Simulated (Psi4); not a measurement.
# r2SCAN/cc-pVDZ run of GeNH4Cl (SMILES [NH2][GeH2][Cl])

What is the energy change on altering one bond length of GeNH4Cl at r2SCAN/cc-pVDZ? 

Program for the calculation: Psi4 1.11.

4 further runs of the same task are left out: 1 that didn't finish, 3 set aside as unsound or not needed.

## Step 1: The molecule

GeNH4Cl: 7 atoms, total charge 0, spin state singlet. As SMILES, `[NH2][GeH2][Cl]`. The shape is that of a PBE0-D4/def2-TZVP optimisation. This is one conformer, not always the lowest.

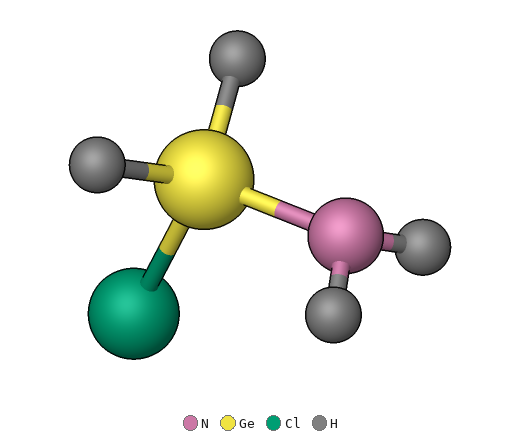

The structure, seen from a chosen angle (nitrogen pink, germanium yellow, chlorine teal, hydrogen grey).

## Step 2: The energy at r2SCAN/cc-pVDZ

Contents of run.py:

```python
import psi4

psi4.set_memory(1600000000)
psi4.set_num_threads(1)
psi4.core.set_output_file('run.log', False)

m = psi4.geometry("""
N     -0.792900     0.515500    -0.722700
Ge     0.579900     0.003300     0.353200
Cl     0.394500    -2.054600     1.034500
H     -1.700900     0.526800    -0.279600
H     -0.858900     0.014700    -1.597700
H      0.559300     0.864900     1.617200
H      1.880200     0.061300    -0.450600
symmetry c1
""")

psi4.set_options({
    'basis': 'cc-pVDZ',
    'puream': True,
    'e_convergence': 1e-09,
    'd_convergence': 1e-08,
    'scf_type': 'pk',
    'dft_radial_points': 99,
    'dft_spherical_points': 590,
})

result = psi4.energy('r2scan', molecule=m)
print(f'r2scan energy: {result:.10f} Eh')
for k, v in sorted(psi4.core.scalar_variables().items()):
    print(f'{k:45s} {v:18.10f}')
```

On the command line:

```console
python run.py
```

run.log:

```text
=> Loading Basis Set <=

    Name: CC-PVDZ
    Role: ORBITAL
    Keyword: BASIS

         ---------------------------------------------------------
                                   SCF
                              RKS Reference
                        1 Threads,   1525 MiB Core
         ---------------------------------------------------------

  ==> Geometry <==

    Molecular point group: c1
    Full point group: C1

    Geometry (in Angstrom), charge = 0, multiplicity = 1:

       Center              X                  Y                   Z               Mass
    ------------   -----------------  -----------------  -----------------  -----------------
         N           -1.150891237295     1.011112294536    -1.128043286211    14.003074004430
         GE           0.221908762705     0.498912294536    -0.052143286211    73.921177761000
         CL           0.036508762705    -1.558987705464     0.629156713789    34.968852682000
         H           -2.058891237295     1.022412294536    -0.684943286211     1.007825032230
         H           -1.216891237295     0.510312294536    -2.003043286211     1.007825032230
         H            0.201308762705     1.360512294536     1.211856713789     1.007825032230
         H            1.522208762705     0.556912294536    -0.855943286211     1.007825032230

  Running in c1 symmetry.

  Rotational constants: A =      0.42143  B =      0.10883  C =      0.09090 [cm^-1]
  Rotational constants: A =  12634.18347  B =   3262.72475  C =   2725.18800 [MHz]
  Nuclear repulsion =  274.823479780225739

  Charge       = 0
  Multiplicity = 1
  Electrons    = 60
  Nalpha       = 30
  Nbeta        = 30

  ==> Algorithm <==

  SCF Algorithm Type is PK.
  DIIS enabled.
  MOM disabled.
  Fractional occupation disabled.
  Guess Type is SAD.
  Energy threshold   = 1.00e-09
  Density threshold  = 1.00e-08
  Integral threshold = 1.00e-12

  ==> Primary Basis <==

  Basis Set: CC-PVDZ
    Blend: CC-PVDZ
    Number of shells: 37
    Number of basis functions: 79
    Number of Cartesian functions: 83
    Spherical Harmonics?: true
    Max angular momentum: 2

  ==> DFT Potential <==

   => LibXC <=

    Version 7.1.2

   => Composite Functional: R2SCAN <=

    r2SCAN Meta-GGA XC Functional  (0.1021/acs.jpclett.0c02405)

    Deriv               =              1
    GGA                 =           TRUE
    Meta                =           TRUE

    Exchange Hybrid     =          FALSE
    MP2 Hybrid          =          FALSE

   => Exchange Functionals <=

    1.0000   XC_MGGA_X_R2SCAN

   => Correlation Functionals <=

    1.0000   XC_MGGA_C_R2SCAN

   => LibXC Density Thresholds  <==

    XC_MGGA_C_R2SCAN:  1.00E-15
    XC_MGGA_X_R2SCAN:  1.00E-11

   => Molecular Quadrature <=

    Radial Scheme          =       TREUTLER
    Pruning Scheme         =           NONE
    Nuclear Scheme         =       TREUTLER

    Blocking Scheme        =         OCTREE
    BS radius alpha        =              1
    Pruning alpha          =              1
    Radial Points          =             99
    Spherical Points       =            590
    Total Points           =         386696
    Total Blocks           =           2825
    Max Points             =            256
    Max Functions          =             79
    Weights Tolerance      =       1.00E-15

  ==> Integral Setup <==

  Using in-core PK algorithm.
   Calculation information:
      Number of atoms:                   7
      Number of AO shells:              37
      Number of primitives:            182
      Number of atomic orbitals:        83
      Number of basis functions:        79

      Integral cutoff                 1.00e-12
      Number of threads:                 1

  Performing in-core PK
  Using 9988760 doubles for integral storage.
  We computed 244237 shell quartets total.
  Whereas there are 247456 unique shell quartets.

  ==> DiskJK: Disk-Based J/K Matrices <==

    J tasked:                  Yes
    K tasked:                   No
    wK tasked:                  No
    Memory [MiB]:              297
    Schwarz Cutoff:          1E-12

  Cached 33.3% of DFT collocation blocks in 0.660 [GiB].

  Minimum eigenvalue in the overlap matrix is 1.3968227886E-02.
  Reciprocal condition number of the overlap matrix is 3.1402093310E-03.
    Using symmetric orthogonalization.

  ==> Pre-Iterations <==

  SCF Guess: Superposition of Atomic Densities via on-the-fly atomic UHF (no occupation information).

   -------------------------
    Irrep   Nso     Nmo
   -------------------------
     A         79      79
   -------------------------
    Total      79      79
   -------------------------

  ==> Iterations <==

                        Total Energy        Delta E     RMS |[F,P]|

   @RKS iter SAD: -2590.85773045772612   -2.59086e+03   0.00000e+00
   @RKS iter   1: -2593.51230346280136   -2.65457e+00   1.60884e-02 DIIS/ADIIS
   @RKS iter   2: -2593.13409064352209    3.78213e-01   2.16368e-02 DIIS/ADIIS
   @RKS iter   3: -2594.28080425954158   -1.14671e+00   3.13370e-03 DIIS/ADIIS
   @RKS iter   4: -2594.29313667943097   -1.23324e-02   2.43948e-03 DIIS/ADIIS
   @RKS iter   5: -2594.31082324202407   -1.76866e-02   2.31381e-04 DIIS/ADIIS
   @RKS iter   6: -2594.31100222651003   -1.78984e-04   7.03006e-05 DIIS
   @RKS iter   7: -2594.31102194968935   -1.97232e-05   1.85317e-05 DIIS
   @RKS iter   8: -2594.31102324683843   -1.29715e-06   2.90091e-06 DIIS
   @RKS iter   9: -2594.31102327871031   -3.18719e-08   3.79807e-07 DIIS
   @RKS iter  10: -2594.31102327926237   -5.52063e-10   8.15690e-08 DIIS
   @RKS iter  11: -2594.31102327928647   -2.41016e-11   1.35085e-08 DIIS
   @RKS iter  12: -2594.31102327928875   -2.27374e-12   1.43329e-09 DIIS
  Energy and wave function converged.

  ==> Post-Iterations <==

   Electrons on quadrature grid:
      Ntotal   =   59.9999993971 ; deviation = -6.029e-07

    Orbital Energies [Eh]
    ---------------------

    Doubly Occupied:

       1A   -398.233808     2A   -101.179235     3A    -49.670655
       4A    -44.162218     5A    -44.161106     6A    -44.161040
       7A    -14.174333     8A     -9.343418     9A     -7.086377
      10A     -7.079905    11A     -7.079672    12A     -6.215491
      13A     -4.368599    14A     -4.364778    15A     -4.363724
      16A     -1.176818    17A     -1.175593    18A     -1.173113
      19A     -1.170992    20A     -1.170719    21A     -0.824066
      22A     -0.759680    23A     -0.525816    24A     -0.462963
      25A     -0.375899    26A     -0.345799    27A     -0.344225
      28A     -0.283423    29A     -0.272734    30A     -0.242812

    Virtual:

      31A     -0.004783    32A      0.019276    33A      0.039638
      34A      0.074131    35A      0.110616    36A      0.132924
      37A      0.253420    38A      0.272743    39A      0.293537
      40A      0.323090    41A      0.331836    42A      0.375944
      43A      0.440763    44A      0.475818    45A      0.499631
      46A      0.570414    47A      0.609110    48A      0.615091
      49A      0.661812    50A      0.692444    51A      0.704988
      52A      0.716447    53A      0.787964    54A      0.798971
      55A      0.814692    56A      0.820768    57A      0.834837
      58A      0.869042    59A      0.917811    60A      0.939403
      61A      1.148725    62A      1.152798    63A      1.324614
      64A      1.380938    65A      1.417715    66A      1.498599
      67A      1.523384    68A      1.590874    69A      1.677184
      70A      1.789877    71A      1.828177    72A      1.952266
      73A      1.990527    74A      2.044616    75A      2.287200
      76A      2.288294    77A      2.457215    78A      2.798801
      79A      2.989541

    Final Occupation by Irrep:
              A
    DOCC [    30 ]
    NA   [    30 ]
    NB   [    30 ]

  @RKS Final Energy: -2594.31102327928875

   => Energetics <=

    Nuclear Repulsion Energy =            274.8234797802257390
    One-Electron Energy =               -4154.1978151633029483
    Two-Electron Energy =                1400.7207358413270413
    DFT Exchange-Correlation Energy =    -115.6574237375386360
    Empirical Dispersion Energy =           0.0000000000000000
    VV10 Nonlocal Energy =                  0.0000000000000000
    Total Energy =                      -2594.3110232792887473

Computation Completed

Properties will be evaluated at   0.000000,   0.000000,   0.000000 [a0]

Properties computed using the SCF density matrix

 Multipole Moments:

 ------------------------------------------------------------------------------------
     Multipole            Electronic (a.u.)      Nuclear  (a.u.)        Total (a.u.)
 ------------------------------------------------------------------------------------

 L = 1.  Multiply by 2.5417464519 to convert [e a0] to [Debye]
 Dipole X            :          3.2534711           -3.5654866           -0.3120154
 Dipole Y            :          0.5991032           -0.0182592            0.5808441
 Dipole Z            :          1.8449968           -2.2701227           -0.4251258
 Magnitude           :                                                    0.7845160

 ------------------------------------------------------------------------------------

	total time  =        113 seconds =       1.88 minutes
```

The script printed:

```text
r2scan energy: -2594.3110232793 Eh
CURRENT ENERGY                                  -2594.3110232793
CURRENT REFERENCE ENERGY                        -2594.3110232793
DD SOLVATION ENERGY                                 0.0000000000
DFT FUNCTIONAL TOTAL ENERGY                     -2594.3110232793
DFT TOTAL ENERGY                                -2594.3110232793
DFT VV10 ENERGY                                     0.0000000000
DFT XC ENERGY                                    -115.6574237375
GRID ELECTRONS ALPHA                               29.9999996985
GRID ELECTRONS BETA                                29.9999996985
GRID ELECTRONS TOTAL                               59.9999993971
NUCLEAR REPULSION ENERGY                          274.8234797802
ONE-ELECTRON ENERGY                             -4154.1978151633
PCM POLARIZATION ENERGY                             0.0000000000
PE ENERGY                                           0.0000000000
SCF ITERATION ENERGY                            -2594.3110232793
SCF ITERATIONS                                     12.0000000000
SCF TOTAL ENERGY                                -2594.3110232793
TWO-ELECTRON ENERGY                              1400.7207358413
XC GRID RADIAL POINTS                              99.0000000000
XC GRID SPHERICAL POINTS                          590.0000000000
XC GRID TOTAL POINTS                           386696.0000000000
```

Wall time 1.9 min (1 thread of AMD EPYC, shared host); peak memory 1.2 GiB.

(Part 1 of 2 ends here.)
